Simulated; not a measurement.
**CH3ClOSi2: density, localisation and related maps**

Input file:

```
crystal:
  periodic: [false, false, false]
  atoms:
    - {symbol: O, position_ang: [1.080246, -2.131454, 0.301109]}
    - {symbol: C, position_ang: [0.640378, -1.023790, 0.369260]}
    - {symbol: Si, position_ang: [1.192090, 0.662912, 1.176325]}
    - {symbol: Si, position_ang: [-0.900665, -0.091574, -0.306890]}
    - {symbol: Cl, position_ang: [-1.084609, 0.536990, -2.236386]}
    - {symbol: H, position_ang: [-0.339507, 1.177528, 0.511312]}
    - {symbol: H, position_ang: [1.735431, 0.959793, -0.217618]}
    - {symbol: H, position_ang: [-2.231164, -0.147506, 0.347187]}
basis:
  gaussian: {orbitals: def2-TZVPP}
hamiltonian: {xc: pbe0, dispersion: d4}
output: {orbitals: {seedname: orbitals}}
```

Run with:

```sh
dft run in.yaml --threads 2 --pin off --events-out ev --progress --plain --max-ram 4352MiB
```

Geometry: PBE0-D4/def2-TZVP.

Theory: RKS PBE0-D4/def2-TZVPP.

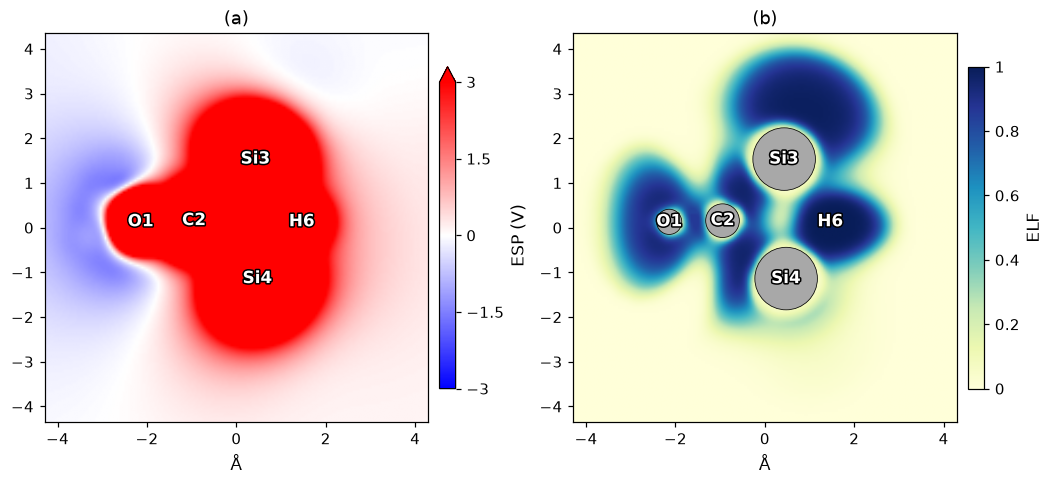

Figure 1. (a) molecular electrostatic potential; (b) ELF on the plane of atoms O1, C2 and Si4. Grey discs cover the atomic cores in the ELF map.

> What do the fields say about this system?

The plane passes through O, C, Si and H nuclei. C–O (1.19 Å): the ELF peaks at about 0.85 between the atoms; a short, multiple covalent bond. C–Si (1.92 Å): the ELF peaks at about 0.95 between the atoms (localised, covalent bonding). The ELF also peaks beside O1 and Si3, away from the bonds: lone-pair regions. In this plane, outside the dense part of the molecule, the potential is most negative (−1.6 V) near O1.

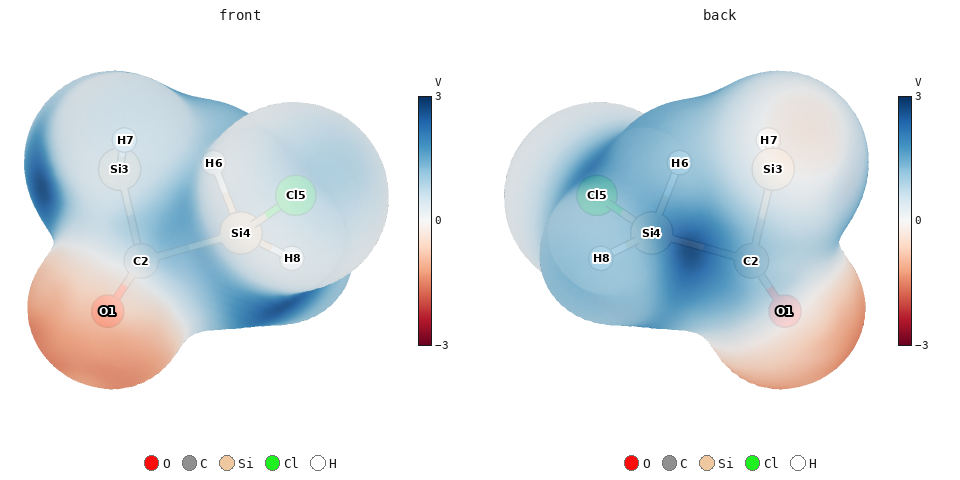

Figure 2. The molecular electrostatic potential painted on the density surface at 0.004 e/bohr³, seen from the front and from behind; red is negative and blue positive.

> Describe the electrostatic potential map.

The most negative region (about −1.4 V) lies over O1, the most positive (about +2.6 V) over Si3 and Si4. Cl5 shows a σ-hole: about +0.9 V at the tip opposite its bond, against about +0.2 V on its flanks. O1 is a likely acceptor of a hydrogen bond.

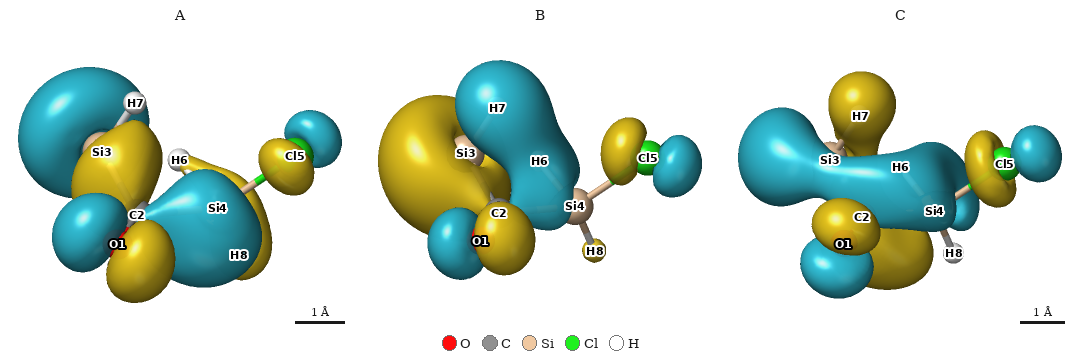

Figure 3. Three frontier orbitals at ±0.08 Å⁻³ᐟ² (yellow and cyan are the two phases), in no order.

> Which picture is the HOMO−1, the HOMO and the LUMO?

B is the HOMO−1 (−7.93 eV). It lies mainly on Si3 (about 55 %), O1 (about 15 %), H7 (about 15 %) and C2 (about 5 %). A is the HOMO (−6.04 eV). Its weight (Hirshfeld) is mainly on Si3 (about 30 %), O1 (about 25 %), Si4 (about 20 %) and C2 (about 15 %). C is the LUMO (−2.36 eV). By Hirshfeld shares it lies mainly on Si3 (about 25 %), C2 (about 20 %), Si4 (about 20 %), O1 (about 15 %) and Cl5 (about 10 %).

> What is the HOMO–LUMO gap?

3.68 eV between the orbital energies.

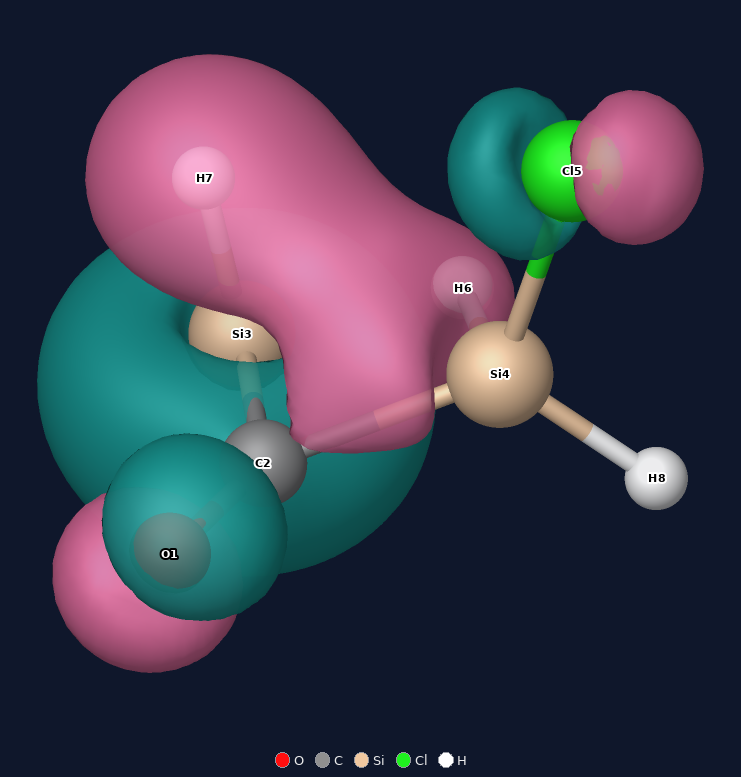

Figure 4. The HOMO−1 at ±0.1 Å⁻³ᐟ² (teal and pink are the two phases), seen at a tilt.

> What is the character of this orbital?

It lies mainly on Si3 (about 55 %), O1 (about 15 %), H7 (about 15 %) and C2 (about 5 %). Its energy is −7.93 eV.

The PBE0-D4/def2-TZVPP single point behind this (8 atoms in its input) took 3.9 s on 2 threads of AMD EPYC 9R14. The host was shared, and the program was a development build.
